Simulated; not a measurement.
# Layer-resolved density of states of C/Hf(0001)

The density of states of C/Hf(0001), projected onto the atoms of each layer (PBE, 6 × 6 k-points in the plane). Symbols along the top name the layers, the dashed line is the Fermi level. The brightest or darkest 1 % of values share one colour.

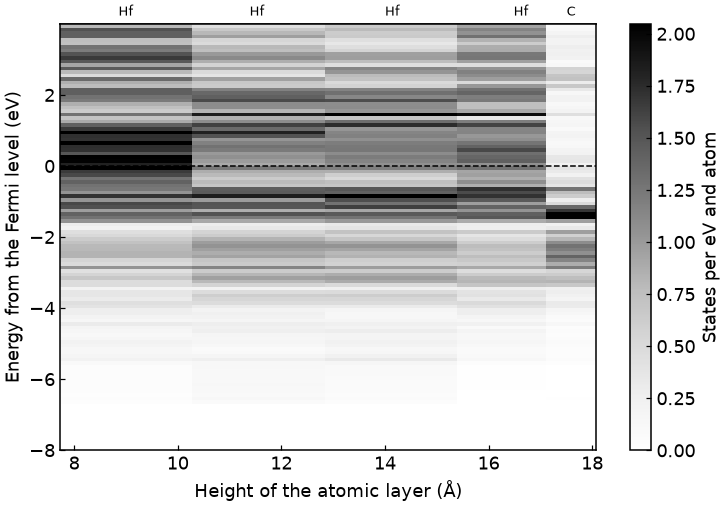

The filled C states in this window gather around −1.5 eV: 45 % of them lie within 0.75 eV of it. Within 1 eV of the Fermi level the Hf layer at 9.0 Å has the most states, 1.67 per eV and atom, and the C layer at 17.6 Å (one atom a cell, where full layers have four) the fewest, 0.37. There is one C atom to 35.5 Å² of surface. C sits on the upper face alone, in fcc hollows; whether it would rather sit elsewhere isn't told here. The lower face is bare. Spin–orbit coupling is left out.

Values given without a source come from calculations.

Measured cost: 4.1 min on 8 threads of Arm Neoverse V2, shared host (relaxation of atoms and DOS, PBE, Hf16C, 17 atoms, k-mesh 6×6×1, cutoff 420 eV).
